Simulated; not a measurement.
```sh
dft run in.yaml --threads 2 --pin off --events-out ev --progress --plain --max-ram 4352MiB
```

```yaml
crystal:
  periodic: [false, false, false]
  atoms:
    - {symbol: F, position_ang: [1.364239, -0.328230, 0.881896]}
    - {symbol: Si, position_ang: [0.099532, -1.249539, 0.860341]}
    - {symbol: F, position_ang: [-0.839260, -0.200509, -0.281157]}
    - {symbol: I, position_ang: [-0.805639, 1.544738, -1.398178]}
basis:
  gaussian: {orbitals: def2-TZVPP}
total_charge: 1
hamiltonian: {xc: pbe0, dispersion: d4}
output: {orbitals: {seedname: orbitals}}
```

Work out the structure from the coordinates.

It has 4 atoms: 1 silicon, 1 iodine and 2 fluorine (SiIF₂⁺). This geometry has Cs symmetry. All atoms lie on one plane. Coordination: 1 Si bent; 1 F bent.

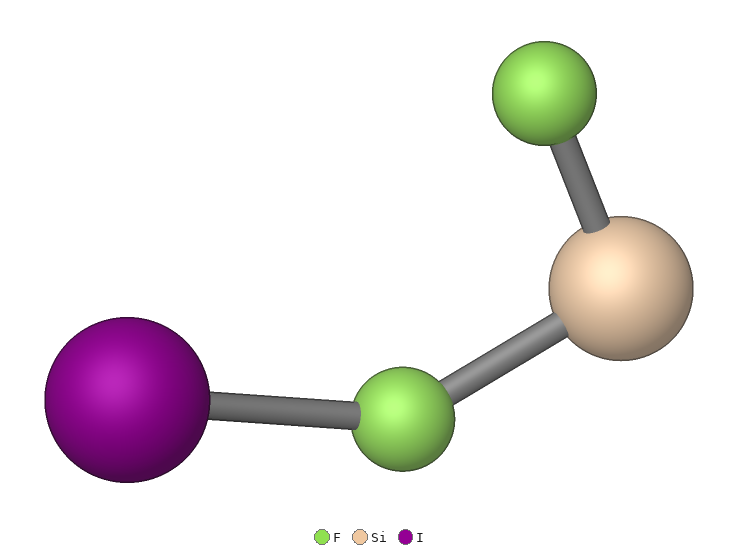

The PBE0-D4/def2-TZVPP run behind this (4 atoms in its input) took 1.6 s (wall time) on 2 threads of Intel Xeon Platinum 8488C. The host was shared, so the time is rough. The program was a development build.
